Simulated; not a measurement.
# Transmission over the surface Brillouin zone: Pd(100) / one layer of Au(100) / Pd(100)

Electrons pass Pd(100) / one layer of Au(100) / Pd(100) along the stacking direction (PBEsol). Each point is one wave vector in the plane, which is kept on the way through; one spin is counted, at 0.01 eV from the Fermi level. The mesh has 26 × 26 points. All parts share one lattice in the plane, so those that would have another are stretched or squeezed there. The atoms stand where they were built, without relaxation. Spin–orbit coupling is left out.

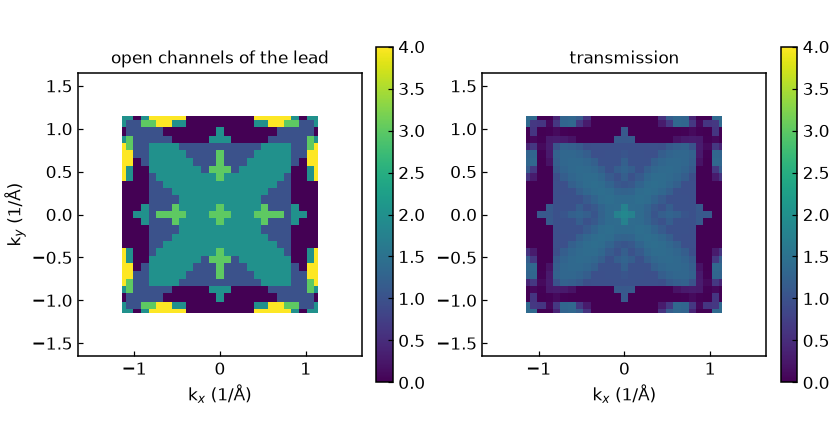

Averaged over the zone the lead offers 1.46 channels a cell and 0.77 passes, 53 %. Over 23 % of the zone the lead has no channel at this energy, so nothing can pass there.

Unless a measurement is named, the values are calculated.

Measured cost: 3 min on 4 threads of Intel Xeon Platinum 8488C (Sapphire Rapids), shared host (SCF and transmission, PBEsol, Pd8Au, 9 atoms, k-mesh 14×14×3, cutoff 420 eV).
